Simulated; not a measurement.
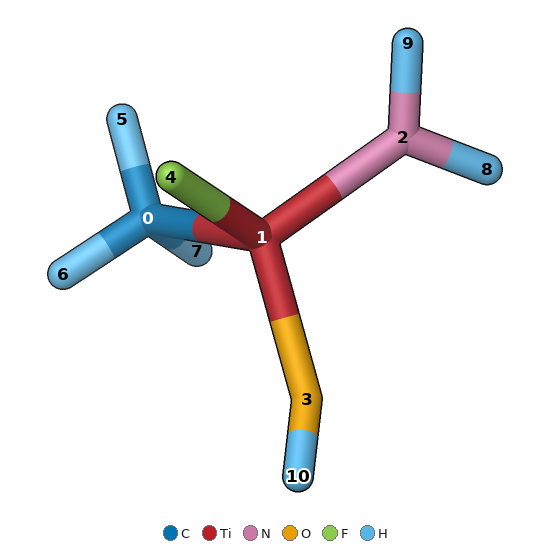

The picture shows the input geometry. Atoms are numbered from 0, in the order of the input.

Input file:

```yaml
crystal:
  periodic: [false, false, false]
  atoms:
    - {symbol: C, position_ang: [-0.097458, 1.575866, -0.061871]}
    - {symbol: Ti, position_ang: [-0.032879, -0.418936, 0.480056]}
    - {symbol: N, position_ang: [1.107580, -1.227630, -0.762819]}
    - {symbol: O, position_ang: [-1.692683, -1.027500, 0.259940]}
    - {symbol: F, position_ang: [0.664519, -0.414862, 2.105280]}
    - {symbol: H, position_ang: [0.906651, 2.007570, -0.021140]}
    - {symbol: H, position_ang: [-0.745629, 2.107714, 0.642849]}
    - {symbol: H, position_ang: [-0.495304, 1.689216, -1.073036]}
    - {symbol: H, position_ang: [0.805968, -1.753816, -1.570750]}
    - {symbol: H, position_ang: [2.115586, -1.243847, -0.688581]}
    - {symbol: H, position_ang: [-2.470850, -1.350875, 0.710675]}
basis:
  gaussian: {orbitals: "6-31G*"}
magnetization: {spin_polarized: true, initial_magnetization: 0}
hamiltonian: {xc: {name: BLYP}, dispersion: d3bj}
md: {timestep: 1 fs, n_steps: 30, ensemble: nvt_langevin, temperature: 1500, initial_velocities: maxwell_boltzmann, friction: 0.01, seed: 130}
```

Command:

```sh
dft run in.yaml --threads 2 --pin off --events-out ev --progress --plain --max-ram 22528MiB --backend cpu
```

Output (its end):

```
mean field -30504.86170293 eV, -1121.0329906447 hartree, gradient 9.3e-6 eV, S^2 0.000000; 1 other end points of the search recorded, 0 dependent functions left out
the calculation of the forces begins
reference -30504.86216305 eV, -1121.0330075539 hartree; 29, 29 occupied and 79, 79 virtual orbitals, 1288 factors
md step    30: t =    30.00 fs  T =   629.8 K  F+E_penalty+E_count = -30505.30190009 eV  E_kin = 0.895424 eV  (26 SCF iters, 3 dispersion substeps)
Total energy: -30505.30236022 eV, -1121.0491845014 hartree
Atom 0 at     0.131689     1.703485    -0.044975 Å, force     0.061043    -0.720148     0.494114 eV/Å
Atom 1 at    -0.055018    -0.469113     0.374354 Å, force     1.812808     2.170161     3.245694 eV/Å
Atom 2 at     1.231981    -1.305115    -0.762517 Å, force    -0.120855    -0.166511     0.151872 eV/Å
Atom 3 at    -1.766597    -0.875927     0.432305 Å, force    -2.331901    -1.004228     1.648027 eV/Å
Atom 4 at     0.302929    -0.394011     2.216174 Å, force    -0.061788    -0.400131    -2.212502 eV/Å
Atom 5 at     1.128436     1.840996    -0.522765 Å, force    -0.532290     0.125215    -0.024813 eV/Å
Atom 6 at    -0.092846     2.528125     0.680542 Å, force     0.351155    -0.781920     0.030525 eV/Å
Atom 7 at    -0.706862     1.729298    -0.738820 Å, force    -0.130279     0.207168    -0.938052 eV/Å
Atom 8 at     1.244021    -2.091079    -1.386020 Å, force    -0.998606    -0.795415    -0.994635 eV/Å
Atom 9 at     2.204118    -1.366656    -0.494401 Å, force     0.917287     0.808719     0.810553 eV/Å
Atom 10 at    -2.213222    -1.097634     1.354028 Å, force     1.033425     0.557089    -2.210783 eV/Å
Dipole moment:     0.020575    -0.452213    -0.168107 e Å
```

The calculation finished and met its thresholds.

Time and hardware: the run behind this (11 atoms in its input) took 1.7 min of wall time on 2 threads of AMD EPYC 7R13. The host was shared, and the program was a development build.
